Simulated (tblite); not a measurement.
## Geometry relaxation, with input and output: C5H6O3

System: C5H6O3.
Method: GFN2-xTB geometry optimisation, gas phase (tblite 0.8.0).

It belongs to a series of runs on one base structure; here: Si replaced by C.

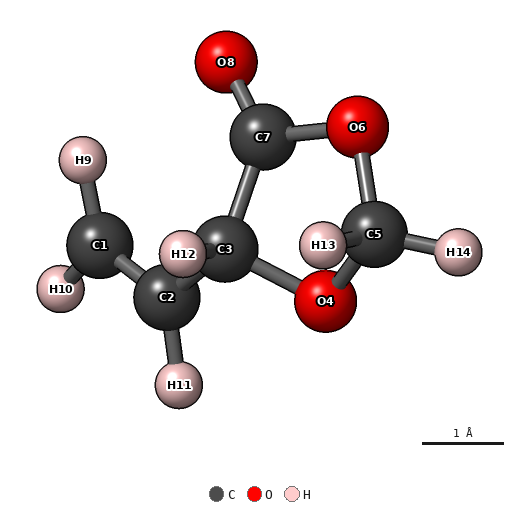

**Figure 1.** The input geometry (ball-and-stick view, seen at a tilt; atoms are numbered from 1 in the order of the input). Bond lengths as drawn: C–C 1.34 to 1.48 Å, C–H 1.08 to 1.13 Å and C–O 1.26 to 1.43 Å.

Results in brief:

```tsv
quantity	value
outcome	converged
total energy	−705.7490 eV
hardware	1 CPU thread, shared host
wall time	0.99 s
peak memory	0.18 GiB
```

The input:
```
{"job": {"kind": "relax", "xc": "GFN2-xTB", "basis": "xTB"}, "charge": 0, "multiplicity": 1}
C      2.359800    -0.142000     0.543800
C      1.189200    -0.791500     0.548400
C     -0.064000    -0.277900     0.027900
O     -1.122600    -0.774500     0.819900
C     -2.174800    -0.023000     0.315100
O     -1.692500     1.328100     0.307800
C     -0.291400     1.175000     0.209200
O      0.516100     2.133300     0.288700
H      2.469700     0.852700     0.133400
H      3.249600    -0.612100     0.973400
H      1.193300    -1.808300     1.003400
H     -0.272900    -0.549400    -1.025100
H     -2.259800    -0.374700    -0.750700
H     -3.100300    -0.136200     0.862600
```

The first line tells a small driver script what to run in tblite; the rest is the geometry in Å.

Command:
```bash
OMP_NUM_THREADS=1 python <driver script> task.json out
```

The program's output:
```
step      E/eV     max force
  0    -704.98957    5.188
  1    -705.11991    7.882
  2    -705.38117    1.374
  3    -705.41417    0.658
  4    -705.46093    0.920
  5    -705.49733    1.039
  6    -705.54126    0.415
  7    -705.55944    0.351
  8    -705.58368    0.514
  9    -705.60081    0.400
 10    -705.61533    0.276
 11    -705.62604    0.337
 12    -705.63506    0.339
 13    -705.64176    0.194
 14    -705.64661    0.164
 15    -705.65096    0.199
 16    -705.65617    0.265
 17    -705.66187    0.226
 18    -705.66672    0.170
 19    -705.67081    0.175
 20    -705.67510    0.217
 21    -705.68014    0.239
 22    -705.68631    0.210
 23    -705.69305    0.248
 24    -705.69967    0.204
 25    -705.70557    0.173
 26    -705.71012    0.181
 27    -705.71382    0.153
 28    -705.71736    0.171
 29    -705.71981    0.137
 30    -705.71934    0.209
 31    -705.72189    0.066
 32    -705.72237    0.058
 33    -705.72303    0.052
 34    -705.72329    0.041
 35    -705.72354    0.035
 36    -705.72371    0.030
 37    -705.72385    0.032
 38    -705.72396    0.036
 39    -705.72407    0.030
 40    -705.72421    0.030
 41    -705.72438    0.040
 42    -705.72458    0.040
 43    -705.72481    0.037
 44    -705.72507    0.038
 45    -705.72534    0.038
 46    -705.72557    0.033
 47    -705.72574    0.030
 48    -705.72586    0.030
 49    -705.72597    0.023
 50    -705.72606    0.026
 51    -705.72613    0.023
 52    -705.72619    0.018
 53    -705.72626    0.020
 54    -705.72633    0.019
 55    -705.72638    0.021
 56    -705.72642    0.020
 57    -705.72647    0.017
 58    -705.72651    0.016
 59    -705.72656    0.018
 60    -705.72660    0.019
 61    -705.72664    0.017
 62    -705.72668    0.017
 63    -705.72673    0.022
 64    -705.72680    0.025
 65    -705.72693    0.029
 66    -705.72711    0.040
 67    -705.72733    0.045
 68    -705.72544    0.205
 69    -705.72758    0.040
 70    -705.72773    0.039
 71    -705.72692    0.205
 72    -705.72839    0.030
 73    -705.72872    0.041
 74    -705.72022    0.426
 75    -705.72914    0.045
 76    -705.72944    0.047
 77    -705.72298    0.387
 78    -705.72998    0.040
 79    -705.73032    0.040
 80    -705.72805    0.263
 81    -705.73086    0.036
 82    -705.73117    0.042
 83    -705.73072    0.206
 84    -705.73180    0.057
 85    -705.73211    0.068
 86    -705.72975    0.332
 87    -705.73365    0.090
 88    -705.73463    0.063
 89    -705.72226    0.668
 90    -705.73695    0.040
 91    -705.73829    0.047
 92    -705.73103    0.531
 93    -705.74048    0.048
 94    -705.74167    0.050
 95    -705.73942    0.334
 96    -705.74340    0.052
 97    -705.74410    0.057
 98    -705.74512    0.141
 99    -705.74590    0.077
100    -705.74672    0.048
101    -705.74731    0.067
102    -705.74762    0.054
103    -705.74779    0.042
104    -705.74819    0.037
105    -705.74832    0.076
106    -705.74843    0.030
107    -705.74853    0.022
108    -705.74872    0.030
109    -705.74879    0.016
110    -705.74884    0.018
111    -705.74889    0.017
112    -705.74893    0.021
113    -705.74894    0.017
114    -705.74895    0.008
```

Trajectory as extended XYZ (Å, eV, eV/Å), 8 of the 115 frames kept, from step=0 to step=114:
```
14
Properties=species:S:1:pos:R:3:forces:R:3 step=0 energy=-704.98957
C     2.3598   -0.1420    0.5438   -0.3990  -0.4920   0.0590
C     1.1892   -0.7915    0.5484    2.8420  -0.8670   0.7680
C    -0.0640   -0.2779    0.0279   -0.2700  -0.5530   0.5400
O    -1.1226   -0.7745    0.8199   -0.8940  -0.4180  -0.0540
C    -2.1748   -0.0230    0.3151    0.6790  -0.0100  -0.6730
O    -1.6925    1.3281    0.3078    1.7130  -0.7250  -0.0040
C    -0.2914    1.1750    0.2092    0.9590   5.0980   0.0680
O     0.5161    2.1333    0.2887   -3.2880  -3.6050  -0.3980
H     2.4697    0.8527    0.1334   -0.0110  -0.2220   0.1000
H     3.2496   -0.6121    0.9734   -0.4730   0.3030  -0.2500
H     1.1933   -1.8083    1.0034   -0.4390   0.8500  -0.4660
H    -0.2729   -0.5494   -1.0251    0.2550   0.0230  -0.1760
H    -2.2598   -0.3747   -0.7507   -0.6870   0.4720   0.2560
H    -3.1003   -0.1362    0.8626    0.0110   0.1470   0.2310
14
Properties=species:S:1:pos:R:3:forces:R:3 step=16 energy=-705.65617
C     2.4022   -0.1676    0.5817    0.0420   0.0210  -0.0500
C     1.2591   -0.8234    0.6548   -0.0130   0.0840   0.0130
C    -0.0222   -0.3056    0.0642    0.1340   0.0050  -0.0370
O    -1.1885   -0.8966    0.6095    0.0020  -0.0920  -0.0750
C    -2.2109   -0.0174    0.2802   -0.0440  -0.1570   0.0550
O    -1.6734    1.2850    0.3372    0.0790   0.0380   0.0100
C    -0.3402    1.1931    0.1930    0.1560   0.2110   0.0390
O     0.3967    2.1288    0.1517   -0.0420  -0.1150  -0.0090
H     2.4553    0.8224    0.1585    0.0170  -0.0510   0.0140
H     3.3282   -0.5959    0.9335   -0.1440   0.0470   0.0660
H     1.1932   -1.8154    1.0772   -0.1010   0.0370   0.0290
H     0.0218   -0.4962   -1.0260   -0.0890  -0.0360  -0.1130
H    -2.5860   -0.1999   -0.7425    0.0140   0.0190  -0.1060
H    -3.0361   -0.1120    0.9850   -0.0120  -0.0100   0.1640
14
Properties=species:S:1:pos:R:3:forces:R:3 step=33 energy=-705.72303
C     2.3746   -0.1638    0.6231    0.0000   0.0100  -0.0010
C     1.2114   -0.7855    0.6369   -0.0090  -0.0020   0.0060
C     0.0061   -0.3131   -0.1300    0.0330   0.0100   0.0180
O    -1.1686   -0.9845    0.2914   -0.0130   0.0470  -0.0180
C    -2.1969   -0.0431    0.3284   -0.0130  -0.0330  -0.0080
O    -1.6147    1.2327    0.4597   -0.0140   0.0060  -0.0060
C    -0.3155    1.1645    0.1332   -0.0010   0.0350   0.0170
O     0.4167    2.1018    0.0783   -0.0270  -0.0340  -0.0110
H     2.5225    0.7443    0.0637    0.0110  -0.0280  -0.0140
H     3.2152   -0.5277    1.1887   -0.0390  -0.0110  -0.0050
H     1.0325   -1.6807    1.2143    0.0110   0.0010  -0.0070
H     0.1606   -0.4446   -1.2157    0.0030   0.0130   0.0190
H    -2.7966   -0.0583   -0.6014    0.0240  -0.0150   0.0130
H    -2.8479   -0.2425    1.1873    0.0340   0.0020  -0.0030
14
Properties=species:S:1:pos:R:3:forces:R:3 step=49 energy=-705.72597
C     2.3758   -0.1877    0.6308    0.0020   0.0090   0.0030
C     1.1910   -0.7654    0.6512   -0.0060   0.0070  -0.0050
C     0.0205   -0.2883   -0.1647   -0.0050  -0.0100  -0.0070
O    -1.1603   -0.9880    0.1784   -0.0190   0.0030   0.0120
C    -2.1912   -0.0590    0.3350   -0.0160  -0.0120  -0.0030
O    -1.6233    1.2216    0.4587    0.0050  -0.0080  -0.0090
C    -0.3269    1.1783    0.1197    0.0030   0.0040  -0.0130
O     0.3891    2.1271    0.0600    0.0000  -0.0030   0.0230
H     2.5701    0.6787    0.0230    0.0130   0.0060  -0.0150
H     3.1866   -0.5490    1.2380    0.0040  -0.0120   0.0020
H     0.9683   -1.6228    1.2694    0.0070   0.0120   0.0000
H     0.2288   -0.3876   -1.2433    0.0180  -0.0040   0.0070
H    -2.8662   -0.0644   -0.5395    0.0020   0.0120   0.0010
H    -2.7631   -0.2939    1.2410   -0.0070  -0.0020   0.0050
14
Properties=species:S:1:pos:R:3:forces:R:3 step=65 energy=-705.72693
C     2.3840   -0.2120    0.6257   -0.0220  -0.0110  -0.0120
C     1.1745   -0.7364    0.6652   -0.0180   0.0130   0.0050
C     0.0291   -0.2662   -0.1918   -0.0050  -0.0060  -0.0130
O    -1.1589   -0.9861    0.0763    0.0060   0.0010   0.0120
C    -2.1913   -0.0761    0.3336    0.0090  -0.0240  -0.0100
O    -1.6397    1.2103    0.4470    0.0010   0.0010   0.0040
C    -0.3408    1.1888    0.1168    0.0060   0.0200   0.0160
O     0.3649    2.1467    0.0875   -0.0050  -0.0100  -0.0010
H     2.6326    0.5992   -0.0367   -0.0130  -0.0040  -0.0050
H     3.1662   -0.5715    1.2705    0.0100   0.0060  -0.0030
H     0.9138   -1.5383    1.3402   -0.0050   0.0020  -0.0020
H     0.2849   -0.3388   -1.2610    0.0230  -0.0040   0.0090
H    -2.9263   -0.0792   -0.4904    0.0130   0.0090   0.0240
H    -2.6936   -0.3409    1.2750    0.0000   0.0060  -0.0240
14
Properties=species:S:1:pos:R:3:forces:R:3 step=81 energy=-705.73086
C     2.3849   -0.2752    0.6017    0.0010   0.0020   0.0000
C     1.1356   -0.6845    0.7062    0.0060   0.0030   0.0060
C     0.0478   -0.2182   -0.2229   -0.0050  -0.0070   0.0050
O    -1.1446   -0.9658   -0.0951   -0.0150   0.0300  -0.0130
C    -2.1767   -0.1131    0.3215   -0.0040  -0.0110   0.0000
O    -1.6703    1.1907    0.4387    0.0010  -0.0030   0.0020
C    -0.3663    1.2150    0.1329    0.0010   0.0040  -0.0020
O     0.3177    2.1883    0.1572   -0.0120   0.0000  -0.0170
H     2.6896    0.4093   -0.1725    0.0040  -0.0180   0.0240
H     3.1433   -0.5957    1.2936    0.0010  -0.0060   0.0000
H     0.8052   -1.3603    1.4822    0.0170   0.0220  -0.0150
H     0.3959   -0.2387   -1.2657   -0.0180  -0.0080   0.0120
H    -2.9913   -0.1215   -0.4201    0.0090   0.0130   0.0170
H    -2.5713   -0.4307    1.3001    0.0130  -0.0200  -0.0190
14
Properties=species:S:1:pos:R:3:forces:R:3 step=98 energy=-705.74512
C     2.3622   -0.3967    0.6282   -0.0730   0.0310  -0.0340
C     1.0579   -0.5807    0.7305    0.0700  -0.0260  -0.0120
C     0.0742   -0.1003   -0.3054   -0.0040  -0.0270  -0.0100
O    -1.1124   -0.8697   -0.3751   -0.0600   0.0990   0.0800
C    -2.1039   -0.1893    0.3426    0.0130  -0.0420  -0.0090
O    -1.7102    1.1570    0.4714    0.0420  -0.0300  -0.0140
C    -0.4325    1.2971    0.0880    0.0290   0.0020   0.0120
O     0.1681    2.3248    0.0818   -0.0370  -0.0590   0.0230
H     2.7972    0.1150   -0.2180   -0.0450  -0.0710   0.0950
H     3.0417   -0.7372    1.3916   -0.0350   0.0310  -0.0330
H     0.6193   -1.0864    1.5823    0.0230   0.0480  -0.0750
H     0.5337   -0.0794   -1.2987    0.0110   0.0270   0.0160
H    -3.0513   -0.2303   -0.2120    0.0510  -0.0600   0.0290
H    -2.2446   -0.6244    1.3505    0.0150   0.0770  -0.0660
14
Properties=species:S:1:pos:R:3:forces:R:3 step=114 energy=-705.74895
C     2.3548   -0.4182    0.6267    0.0030  -0.0020  -0.0030
C     1.0479   -0.5651    0.7253   -0.0060   0.0030  -0.0040
C     0.0776   -0.0802   -0.3170   -0.0020   0.0010  -0.0020
O    -1.1049   -0.8537   -0.4032   -0.0010  -0.0020  -0.0030
C    -2.0894   -0.2022    0.3408   -0.0010   0.0000   0.0010
O    -1.7260    1.1548    0.4511   -0.0010  -0.0010   0.0000
C    -0.4437    1.3080    0.0908   -0.0010   0.0020  -0.0040
O     0.1493    2.3392    0.1107    0.0060  -0.0010   0.0010
H     2.8086    0.0509   -0.2296    0.0010   0.0010   0.0030
H     3.0191   -0.7541    1.4035    0.0000   0.0040  -0.0010
H     0.5934   -1.0316    1.5878   -0.0030  -0.0060   0.0040
H     0.5469   -0.0404   -1.3045    0.0010   0.0010   0.0070
H    -3.0493   -0.2839   -0.1818    0.0000  -0.0010   0.0010
H    -2.1850   -0.6239    1.3572    0.0030   0.0010   0.0000
```

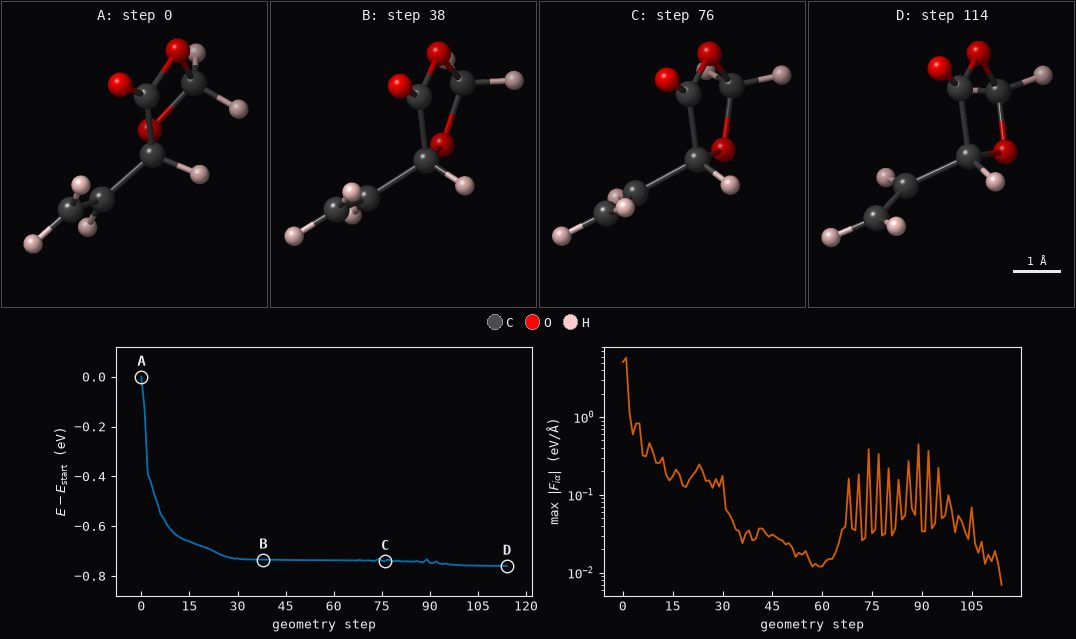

**Figure 2.** Frames of the relaxation (ball-and-stick view, seen at a tilt) above the curves, on which the letters mark them (steps are counted from 0).

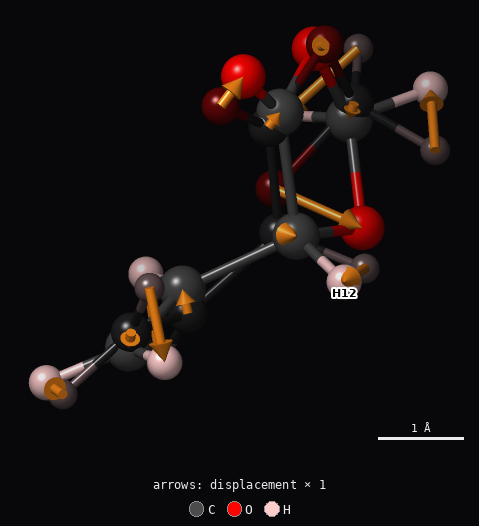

**Figure 3.** Start (faint) and end (solid) with the displacements as orange arrows, at true length (ball-and-stick view, seen at a tilt). The two geometries are laid on each other by the best rigid fit. The energy falls by 0.759 eV in 114 geometry steps. The largest force component goes from 5.1 to 0.007 eV/Å. O4 moves most after the best rigid fit: 1.25 Å. Largest moves by element: O 1.25 Å, H 1.17 Å, C 0.43 Å. Among the contacts that change: O6–C7 1.413 → 1.341 Å, C7–O8 1.256 → 1.190 Å, C3–C7 1.482 → 1.538 Å, C2–C3 1.451 → 1.504 Å. Among the angles that change: C3–O4–C5 100.0° → 107.6°, C2–C3–C7 115.8° → 109.0°, C5–O6–C7 103.4° → 109.6°. (Atoms are counted from 1 in the order of the input.)

Hardware used: one thread of Arm Neoverse N1. The machine was shared with other jobs.
